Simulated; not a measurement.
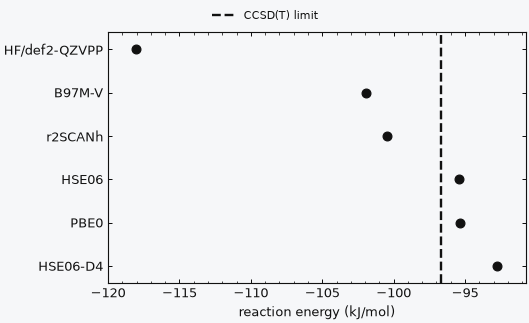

Electronic reaction energy of AlSbH₃OCl ([OH][AlH][SbH][Cl]) + HI (I) → AlH₂OI ([OH][AlH][I]) + SbH₂Cl ([Cl][SbH2]) (SMILES in brackets) at several levels (functionals in def2-TZVPP unless a basis is named), isolated molecules at PBE0-D4 triple-zeta geometries, minima by their frequencies, no zero-point or thermal terms. The line is frozen-core CCSD(T) at the basis limit (MP2 extrapolated from triple and quadruple zeta, plus CCSD(T) less MP2 in a smaller set). No dispersion term is added to r2SCANh, HSE06 and PBE0. Core potentials past Kr.

### What do zero-point energy and temperature add?

Zero-point change 4.0 kJ/mol; at 298.15 K and 1 bar the CCSD(T) limit plus thermal terms gives an enthalpy of reaction of −96.0 and a free energy of −99.8 kJ/mol (harmonic PBE0-D4 modes, ideal gas).

### What range do the values span, the line included?

From −118.0 kJ/mol (HF/def2-QZVPP) to −92.7 kJ/mol (HSE06-D4).

Known limits of this run: outer-core shells are correlated without core-valence functions, which makes the correlated values less sure; spin-orbit coupling is left out, and with Sb and I it can shift these values; one conformer of each flexible molecule.
